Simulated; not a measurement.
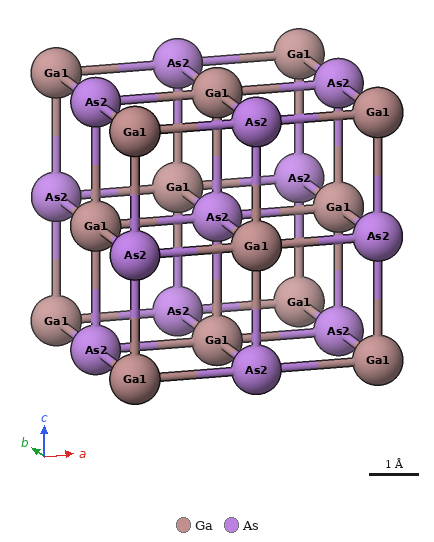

Fig. 1: The structure (ball-and-stick view of the cell 4 times as large as that of the calculation, set on its symmetry axes, seen slightly off an axis; atoms are numbered from 1 in the order of the input).

# Single-point calculation of GaAs

System: GaAs (2 atoms in the cell).
Method: DFT, PBEsol, all-electron datasets made for the crystal.

**The input**
```yaml
crystal:
  lattice:
    - [0.0, 2.6521043902, 2.6521043902]
    - [2.6521043902, 0.0, 2.6521043902]
    - [2.6521043902, 2.6521043902, 0.0]
  atoms:
    - { symbol: Ga, position: [0.0, 0.0, 0.0] }
    - { symbol: As, position: [0.5, 0.5, 0.5] }
kpoints:
  mp_grid: { grid: [13, 13, 13] }
scf:
  occupations: { method: fermi_dirac, width: 0.08 }
  algorithm: direct_min
hamiltonian:
  xc: pbesol
  pseudopotentials: { kind: all_electron, datasets: crystal }
output:
  forces: true
  stress: true
  eigenvalues: true
```

Launch command:
```bash
dft run input.yaml --threads 1 --pin off --max-ram 2048MiB --backend cpu --events-out ev --progress --plain --runs-dir out
```

**What the program printed**
```
Error: hamiltonian.pseudopotentials.datasets: crystal, beside a feature not held to (scf.algorithm: direct_min / scf.convergence.dm_fallback; scf.algorithm: direct_min) — the datasets of this kind: all_electron run are made for its crystal, and no such run has been held to what stands beside, or a reason given rules it out; change each as told or leave it out, or set another kind (and leave the keys of all_electron out)
```

**Outcome**

- outcome: refused by the program
- space group (tolerance 0.01 Å): Fm-3m (225)
- hardware: 1 thread of Intel Xeon (Granite Rapids), 64 GiB of memory available, shared host

**Diagnosis**

Settings chosen away from the usual ones: scf.algorithm = "direct_min". The program refused the input: “hamiltonian.pseudopotentials.datasets: crystal, beside a feature not held to (scf.algorithm: direct_min / scf.convergence.dm_fallback; scf.algorithm: direct_min) — the datasets of this kind: all_electron run are made for its crystal, and no such run has been held to what stands beside, or a reason given rules it out …”

Timing: the run behind this (2 atoms in its input) lasted 0.26 s of wall time on one thread of Intel Xeon 6975P-C (Granite Rapids). The machine was shared, and the program was a development build.
